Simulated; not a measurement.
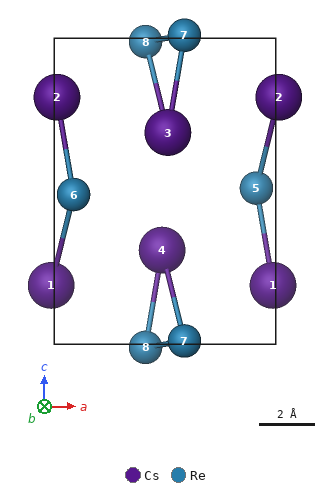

The input geometry (ball-and-stick view of the cell of the calculation, along the b axis; atoms are numbered from 1 in the order of the input).

## Single-point calculation of CsRe

System: CsRe (Pnma, 8 atoms in the cell).
Method: DFT, PBE, plane waves, PAW, spin-polarised.

The structure was made by swapping elements on the sites of another compound; it need not be a known phase. Figures and captions count atoms from 1; the log counts them from 0 in places.

Log
```
band count auto-derived: 66 (N_el = 96.0; filled up to band 48; 58 by the electrons, moments and atoms)
Engine: dft, x86_64-unknown-linux-gnu
Pseudopotentials: kind: paw
Pseudopotential: Cs, paw, valence charge 9, recommended cutoff 420 eV (normal), Cs.paw
Pseudopotential: Re, paw, valence charge 15, recommended cutoff 420 eV (normal), Re.paw
Functional definition: PBE
  parameter kappa = 0.804
  parameter beta = 0.06672455060314922
  exchange = pbe_x(kappa = kappa, mu = beta*pi^2/3)
  correlation = pbe_c(beta = beta)
Crystal: 8 atoms, lattice volume = 324.235 Å³
Basis set: ecut = 420 eV, 6301 PW (Γ), exchange–correlation on 120×48×150 points (8 copies of the dense FFT grid, shifted against one another)
Bands: 66, of which v1, the nominal top of the filled ones, is band 48 counted from 1 (47 counted from 0)
Symmetry: 8 space group operations
Space group: Pnma (ITA 62), of the structure as read, at distance tolerance 6.9e-5 Å
k-points: 72 of 240
Non-local potential: Cs, projectors of the file, l = 0: 3, l = 1: 2, l = 2: 2, l = 3: 2
Non-local potential: Re, projectors of the file, l = 0: 3, l = 1: 2, l = 2: 2, l = 3: 1
PAW form: soft (Blöchl's): semilocal exchange-correlation on the pseudo side does not see the compensation charge
PAW one-centre angular grid: Cs, 194 points (default); XC on 64 Gauss nodes
PAW one-centre angular grid: Re, 590 points (default); XC on 64 Gauss nodes
Initial density: superposition of atomic densities (chi_scale 0.1, normalization cell, long waves kept (reshape's long-wave potential 0.01 eV rms))
Initial wavefunctions: pseudopotential atomic-orbital guess
Functional: x = pbe(κ = 0.804, μ = 0.2195149727645171), c = pbe(β = 0.06672455060314922)
SCF iter   1: F=—  HF=-66148.241045 eV  |F-HF|=—  |Δ(HF+E_count)|=         —  Δρ=2.53e-2 (↑2.53e-2 ↓2.53e-2)  dr2=1.66e1  dr2_m=0.00e0  M=0.000 μB ∫|m|=0.000 μB  β_m=0.30  ethr=3.10e-3  ⟨swp⟩=8.6  Hψ=21758  notcnv=0  defer=2
preconditioner: auto → Kerker (q_TF=auto, 2.227 Å⁻¹)  [metal: Δε(μ)=0.023 eV  Ē_g=7.733 eV  σ=0.100 eV  W_gap=0.13  n_scr=60 (ndim 8)  ℏωp=15.4 eV  f_vac=0.000  D(μ)=8.06/eV (n_scr^D=52)]
spin=Collinear: Kerker preconditioning applied to the charge; magnetization (m = ρ↑ − ρ↓) channel mixes plain (no charge-response kernel on spin).
SCF iter   2: F=—  HF=-66146.022791 eV  |F-HF|=—  |Δ(HF+E_count)|=    2.22e0  Δρ=1.53e-2 (↑1.53e-2 ↓1.53e-2)  dr2=5.41e0  dr2_m=0.00e0  M=0.000 μB ∫|m|=0.000 μB  β_m=0.50  ethr=3.10e-3  ⟨swp⟩=2.3  Hψ=7007  notcnv=0  defer=716
SCF iter   3: F=—  HF=-66135.863179 eV  |F-HF|=—  |Δ(HF+E_count)|=    1.02e1  Δρ=3.41e-2 (↑2.88e-2 ↓3.41e-2)  dr2=2.10e0  dr2_m=2.84e0  M=11.427 μB ∫|m|=11.427 μB  ethr=3.10e-3  ⟨swp⟩=3.1  Hψ=6740  notcnv=0  defer=724
Mixer restart at iter 3: flushing history
SCF iter   4: F=—  HF=-66142.860069 eV  |F-HF|=—  |Δ(HF+E_count)|=         —  Δρ=1.78e-2 (↑1.78e-2 ↓1.69e-2)  dr2=5.72e-1  dr2_m=8.45e-1  M=4.985 μB ∫|m|=4.985 μB  β_m=0.50  ethr=2.19e-3  ⟨swp⟩=4.6  Hψ=18872  notcnv=0  defer=1398
SCF iter   5: F=—  HF=-66143.494996 eV  |F-HF|=—  |Δ(HF+E_count)|=   6.35e-1  Δρ=1.38e-2 (↑1.34e-2 ↓1.38e-2)  dr2=2.53e-1  dr2_m=5.29e-1  M=3.247 μB ∫|m|=3.280 μB  β_m=0.56  ethr=5.95e-4  ⟨swp⟩=1.7  Hψ=11009  notcnv=0  defer=1140
SCF iter   6: F=—  HF=-66144.581057 eV  |F-HF|=—  |Δ(HF+E_count)|=    1.09e0  Δρ=4.53e-3 (↑4.53e-3 ↓3.86e-3)  dr2=2.49e-2  dr2_m=4.97e-2  M=0.569 μB ∫|m|=0.760 μB  β_m=0.74  ethr=2.64e-4  ⟨swp⟩=2.5  Hψ=16163  notcnv=0  defer=1140
SCF iter   7: F=—  HF=-66144.705146 eV  |F-HF|=—  |Δ(HF+E_count)|=   1.24e-1  Δρ=1.68e-3 (↑1.26e-3 ↓1.68e-3)  dr2=4.55e-3  dr2_m=5.71e-3  M=0.078 μB ∫|m|=0.229 μB  β_m=0.87  ethr=2.60e-5  ⟨swp⟩=2.5  Hψ=17060  notcnv=0  defer=1398
SCF iter   8: F=—  HF=-66144.714828 eV  |F-HF|=—  |Δ(HF+E_count)|=   9.68e-3  Δρ=7.09e-4 (↑6.42e-4 ↓7.09e-4)  dr2=1.19e-3  dr2_m=1.22e-3  M=0.103 μB ∫|m|=0.160 μB  β_m=0.93  ethr=4.74e-6  ⟨swp⟩=2.5  Hψ=14943  notcnv=0  defer=1374
Mixer restart at iter 8: flushing history
SCF iter   9: F=—  HF=-66144.719969 eV  |F-HF|=—  |Δ(HF+E_count)|=         —  Δρ=8.19e-5 (↑8.19e-5 ↓8.19e-5)  dr2=2.33e-4  dr2_m=0.00e0  M=0.000 μB ∫|m|=0.000 μB  β_m=0.93  ethr=1.23e-6  ⟨swp⟩=4.9  Hψ=11030  notcnv=0  defer=601
SCF iter  10: F=—  HF=-66144.720023 eV  |F-HF|=—  |Δ(HF+E_count)|=   5.41e-5  Δρ=4.29e-5 (↑4.29e-5 ↓4.29e-5)  dr2=7.23e-5  dr2_m=0.00e0  M=0.000 μB ∫|m|=0.000 μB  β_m=0.97  ethr=2.42e-7  ⟨swp⟩=1.5  Hψ=5549  notcnv=0  defer=601
SCF iter  11: F=—  HF=-66144.719862 eV  |F-HF|=—  |Δ(HF+E_count)|=   1.62e-4  Δρ=2.17e-5 (↑2.17e-5 ↓2.17e-5)  dr2=2.04e-5  dr2_m=0.00e0  M=0.000 μB ∫|m|=0.000 μB  β_m=0.96  ethr=7.53e-8  ⟨swp⟩=2.0  Hψ=5923  notcnv=0  defer=601
SCF iter  12: F=—  HF=-66144.719865 eV  |F-HF|=—  |Δ(HF+E_count)|=   3.67e-6  Δρ=5.41e-6 (↑5.41e-6 ↓5.41e-6)  dr2=1.16e-6  dr2_m=0.00e0  M=0.000 μB ∫|m|=0.000 μB  β_m=0.98  ethr=2.13e-8  ⟨swp⟩=2.0  Hψ=5839  notcnv=0  defer=601
SCF iter  13: F=—  HF=-66144.719865 eV  |F-HF|=—  |Δ(HF+E_count)|=   1.17e-7  Δρ=2.36e-6 (↑2.36e-6 ↓2.36e-6)  dr2=2.97e-7  dr2_m=0.00e0  M=0.000 μB ∫|m|=0.000 μB  β_m=0.99  ethr=1.21e-9  ⟨swp⟩=2.2  Hψ=5936  notcnv=0  defer=601
SCF iter  14: F=-66144.719865 eV  HF=-66144.719865 eV  |F-HF|=1.11e-9  |Δ(HF+E_count)|=   1.86e-8  Δρ=6.11e-7 (↑6.11e-7 ↓6.11e-7)  dr2=1.43e-8  dr2_m=0.00e0  M=0.000 μB ∫|m|=0.000 μB  ethr=1.04e-10  ⟨swp⟩=13.0  Hψ=22698  notcnv=0
SCF 1 converged in 14 iterations: F = -66144.719865 eV  dr2 = 1.43e-8
  greatest PAW one-centre occupation: 1.000 electrons in one spin orbital (limit 2), on the Re atom at site 7 (counted from 0), in its partial waves of l = 0
```

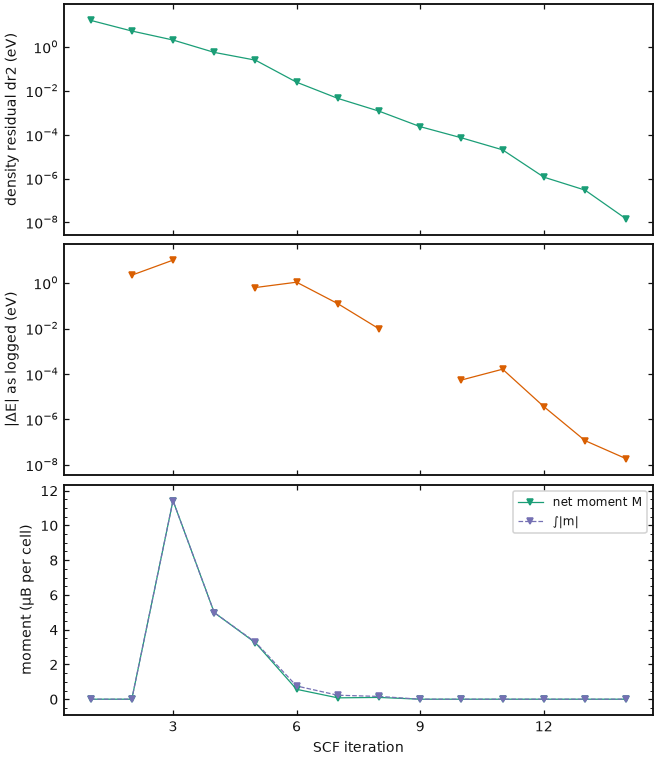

Convergence of the self-consistent field: density residual dr2, size of the energy change and magnetic moment against the SCF iteration. The residual falls at every step. The net moment starts and ends at 0.0 μB per cell, with excursions between 0.0 and 11.4 on the way, and ∫|m| falls to zero.

```
SCF converged after 14 iterations
Magnetization: 0.0000 μB (48.0000 up, 48.0000 down)
Absolute magnetization: 0.0000 μB (∫|ρ↑−ρ↓|)
Spin contamination: 0.0000 ħ² per cell (⟨S²⟩ above its minimum at these occupations)
Per-site moments (μB) at R_I (Å): [(0.0, 1.47539554927875), (0.0, 1.47539554927875), (0.0, 1.47539554927875), (0.0, 1.47539554927875), (0.0, 0.9476878967555971), (0.0, 0.9476878967555971), (0.0, 0.9476878967555971), (0.0, 0.9476878967555971)]
Free energy (F): -66144.719865 eV
Harris-Foulkes:  -66144.719865 eV  (|F-HF|=1.11e-9)
Internal energy: -66144.701920 eV  (E = F + TS)
E sigma→0 (E₀):  -66144.710893 eV
Entropy (-TS):   -0.017945 eV (-2.243 meV/atom)
Fermi energy:    8.029420 eV
--- Per-component energies (eV) ---
  E_band       = -1360.455010
  E_kinetic    = 2717.286141
  E_local      = -10349.038788  (includes V_loc(G=0)·N_el)
  E_nonlocal   = 338.269819
  E_hartree    = 4150.335788
  E_xc         = -2298.491869
  E_vxc        = -1703.201349  (∫ρ·V_xc dr)
  E_paw        = -54908.914952  (= ΣΔE_a)
  E_vpaw       = -664.439277  (= ΣTr[D̂ρ^β])
  E_aug_tail   = -0.000301  (compensation charges beyond the density's cutoff)
  E_ewald      = -5794.147757
  E_smearing   = -0.017945  (= −TS)
  E_closure    = 0.000000  (closes the sum)
  Σ components = -66144.719865   (vs F -66144.719865, Δ=0.00e0)
--- Forces (eV/Å), atoms counted from 1 ---
  atom   1  Cs    -0.00012481    -0.00000000    -0.00074333
  atom   2  Cs     0.00012481     0.00000000     0.00074333
  atom   3  Cs     0.00012481     0.00000000    -0.00074333
  atom   4  Cs    -0.00012481    -0.00000000     0.00074333
  atom   5  Re    -0.00287803    -0.00000000     0.00245007
  atom   6  Re     0.00287803     0.00000000    -0.00245007
  atom   7  Re     0.00287803     0.00000000     0.00245007
  atom   8  Re    -0.00287803    -0.00000000    -0.00245007
  max |Σ_I F_I| component: 3.47e-18 eV/Å
--- Stress (GPa, compression-positive) ---
        0.002688      -0.000000       0.000000
       -0.000000       0.006987      -0.000000
        0.000000      -0.000000       0.003052
  P = ⅓ Tr σ = 0.0042 GPa (0.042 kbar)
--- Band table (eV; the first three rows and the last of 144) ---
  k-point 0 ↑: bands = ["-71.8053", "-71.8053", "-71.4763", "-71.4763", "-34.5500", "-34.5500", "-34.0595", "-34.0595", "-33.6554", "-33.6554", "-33.2800", "-33.2800", "-33.1077", "-33.1077", "-32.8761", "-32.8761", "-15.1576", "-15.1390", "-15.1070", "-15.0891", "-2.3335", "-2.2866", "-2.1806", "-2.1058", "-1.8331", "-1.8136", "-1.7049", "-1.6575", "-0.9450", "-0.9250", "-0.8960", "-0.8742", "2.8583", "3.2082", "3.8473", "3.8551", "4.9467", "4.9509", "5.7685", "5.8763", "5.9580", "5.9699", "6.2782", "6.3116", "6.7757", "7.3764", "7.5228", "7.5229", "7.5999", "8.4234", "8.4426", "8.4723", "8.7645", "9.1511", "9.9787", "10.0106", "10.1165", "10.1817", "10.1900", "10.2544", "10.3984", "10.9644", "11.0270", "11.3296", "11.4979", "11.6393"]
  k-point 1 ↑: bands = ["-71.8053", "-71.8053", "-71.4763", "-71.4763", "-34.5500", "-34.5500", "-34.0595", "-34.0595", "-33.6554", "-33.6554", "-33.2800", "-33.2800", "-33.1077", "-33.1077", "-32.8761", "-32.8761", "-15.1555", "-15.1427", "-15.1035", "-15.0912", "-2.3270", "-2.2938", "-2.1529", "-2.0939", "-1.8572", "-1.8373", "-1.6975", "-1.6641", "-0.9432", "-0.9300", "-0.8907", "-0.8762", "2.9191", "3.1672", "3.8484", "3.8540", "4.9473", "4.9503", "5.8152", "5.9033", "5.9595", "5.9679", "6.2654", "6.3027", "6.8401", "7.2261", "7.3731", "7.5878", "7.6597", "8.0356", "8.5290", "8.7051", "8.7436", "9.3276", "9.9629", "9.9832", "10.0057", "10.1508", "10.2013", "10.3988", "10.4455", "10.9738", "11.0061", "11.0180", "11.5897", "11.6009"]
  k-point 2 ↑: bands = ["-71.8053", "-71.8053", "-71.4763", "-71.4763", "-34.5500", "-34.5500", "-34.0595", "-34.0595", "-33.6554", "-33.6554", "-33.2801", "-33.2801", "-33.1077", "-33.1077", "-32.8761", "-32.8761", "-15.1497", "-15.1497", "-15.0967", "-15.0967", "-2.3109", "-2.3109", "-2.1004", "-2.1004", "-1.8743", "-1.8743", "-1.6804", "-1.6804", "-0.9379", "-0.9379", "-0.8822", "-0.8822", "3.0531", "3.0531", "3.8513", "3.8513", "4.9488", "4.9488", "5.9020", "5.9020", "5.9635", "5.9635", "6.2623", "6.2623", "7.0099", "7.0099", "7.4765", "7.4765", "7.6984", "7.6984", "8.6269", "8.6269", "9.1712", "9.1712", "9.9942", "9.9942", "10.0225", "10.0225", "10.3348", "10.3348", "10.6364", "10.6364", "10.9961", "10.9961", "11.5937", "11.5937"]
  k-point 71 ↓: bands = ["-71.6413", "-71.6413", "-71.6413", "-71.6413", "-34.4785", "-34.4785", "-34.4785", "-34.4785", "-33.4665", "-33.4665", "-33.4665", "-33.4665", "-32.8247", "-32.8247", "-32.8247", "-32.8247", "-14.8333", "-14.8333", "-14.8333", "-14.8333", "-3.0555", "-3.0555", "-3.0555", "-3.0555", "-1.7394", "-1.7394", "-1.7394", "-1.7394", "-1.5268", "-1.5268", "-1.5268", "-1.5268", "5.0762", "5.0762", "5.0762", "5.0762", "5.1410", "5.1410", "5.1410", "5.1410", "6.1746", "6.1746", "6.1746", "6.1746", "7.2637", "7.2637", "7.2637", "7.2637", "8.7552", "8.7552", "8.7552", "8.7552", "9.1959", "9.1959", "9.1959", "9.1959", "10.2274", "10.2274", "10.2274", "10.2274", "10.8419", "10.8419", "10.8419", "10.8419", "11.3688", "11.3688"]
```

This output came from the following input.

Input
```yaml
crystal:
  lattice:
    - [8.1098898086, 0.0, 0.0]
    - [0.0, 3.5767164831, 0.0]
    - [0.0, 0.0, 11.1778996485]
  atoms:
    - { symbol: Cs, position: [0.9869557642, 0.75, 0.1922871879] }
    - { symbol: Cs, position: [0.0130442358, 0.25, 0.8077128121] }
    - { symbol: Cs, position: [0.5130442358, 0.25, 0.6922871879] }
    - { symbol: Cs, position: [0.4869557642, 0.75, 0.3077128121] }
    - { symbol: Re, position: [0.91226494, 0.75, 0.5104794078] }
    - { symbol: Re, position: [0.08773506, 0.25, 0.4895205922] }
    - { symbol: Re, position: [0.58773506, 0.25, 0.0104794078] }
    - { symbol: Re, position: [0.41226494, 0.75, 0.9895205922] }
basis:
  ecutwfc: 420
kpoints:
  mp_grid: { grid: [6, 10, 4] }
hamiltonian:
  xc: pbe
scf:
  occupations: { method: gaussian, width: 0.1 }
output:
  forces: true
  eigenvalues: true
  stress: true
magnetization:
  spin_polarized: true
```

Run as:
```bash
dft run input.yaml --threads 1 --pin off --max-ram 2560MiB --backend cpu --events-out ev --progress --plain --runs-dir out
```

Key numbers

```csv
quantity,value
outcome,converged
space group (tolerance 0.01 Å),Pnma (62)
electrons treated,96
free energy,−66144.7199 eV
Fermi energy,8.029 eV
gap on the k-point mesh,none (metallic)
net moment of the cell,0.00 μB
integrated absolute moment,0.00 μB
pressure,0.00 GPa
largest force (length of the vector),0.004 eV/Å
hardware,"1 thread of Intel Xeon (Granite Rapids), 192 GiB of memory available, shared host"
wall time,81 s
peak memory,2 GiB
```

Settings chosen away from the usual ones: magnetization set to {"spin_polarized": true}. The program warns: spin is on but no starting moments are given. Spin–orbit coupling is left out, which matters for Re.
